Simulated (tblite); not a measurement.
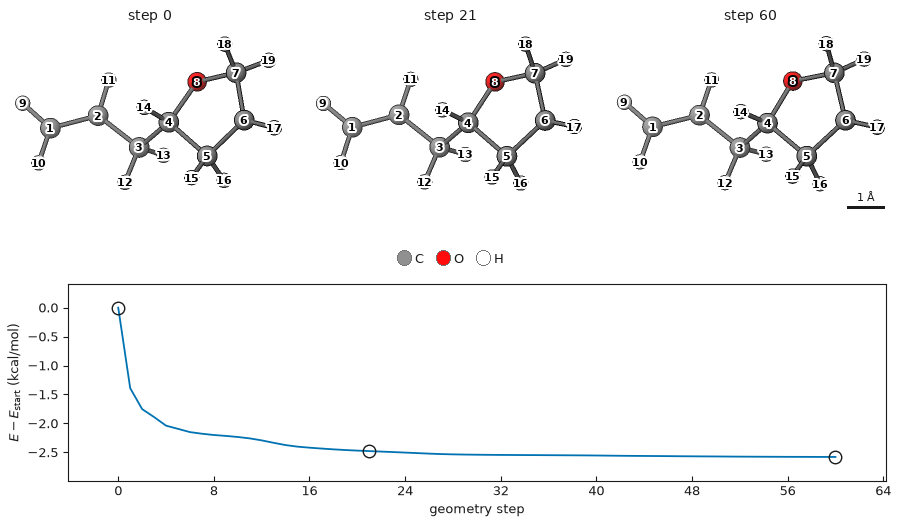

Frames of a relaxation of C7H11O (multiplicity 2), marked on the history of the run. Style: ball-and-stick. Shown at a tilt.

These are results of GFN2-xTB geometry optimisation, gas phase in tblite, not measurements. 

**Describe the path.**

The energy falls by 2.58 kcal/mol in 60 geometry steps. The atom that moves furthest after the best rigid fit is H19 (0.17 Å). Largest moves by element: H 0.17 Å, O 0.15 Å, C 0.08 Å. Among the contacts that change: C4–O8 1.453 → 1.421 Å, C7–O8 1.440 → 1.412 Å, C1–C2 1.343 → 1.319 Å, C7–H18 1.086 → 1.109 Å. Bond angles that change, for instance: H15–C5–H16 110.0° → 107.0°, C4–O8–C7 105.9° → 108.8°, H18–C7–H19 109.4° → 106.8°. From step 0 to 21: H16 moves most (0.12 Å), energy −2.48 kcal/mol. From step 21 to 60: H17 moves most (0.14 Å), energy −0.10 kcal/mol.

Run time: the GFN2-xTB geometry optimisation behind this (19 atoms in its input) took 0.31 s (wall time) on one thread of Arm Neoverse V2, with a peak memory of 0.18 GiB. The host was shared with other jobs.
